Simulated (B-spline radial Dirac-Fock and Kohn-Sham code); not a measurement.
The fermium atom. Method: Dirac partial waves in the static Dirac–Fock field with Furness–McCarthy exchange, no polarisation or absorption (computed with a radial B-spline solver).

What should this plot look like? Integrated elastic and transport cross sections for electrons against energy.

The elastic and first transport cross sections are 47.4 and 11.0 bohr² at 50.0 eV, 7.25 and 0.995 bohr² at 3.00 keV and 0.624 and 0.00157 bohr² at 300 keV. Their ratio goes from 4.3 through a lowest value of 2.1 at 200 eV and then grows to 400 as the scattering turns forward. The model is rough under about 200 eV.

Here it is:

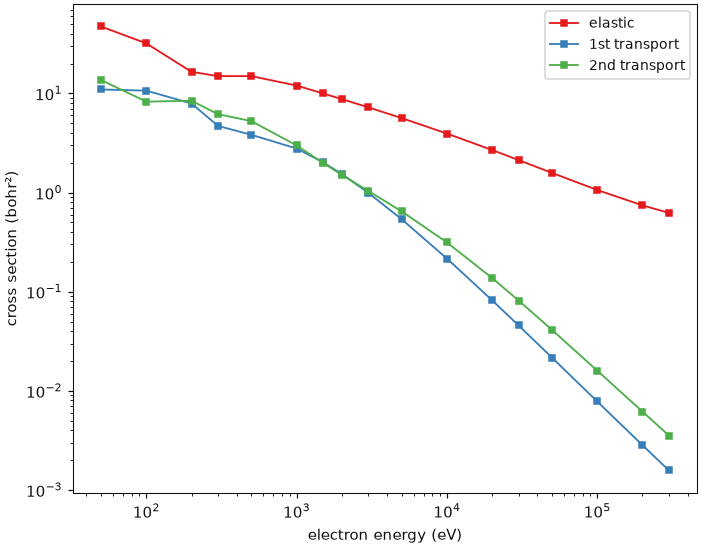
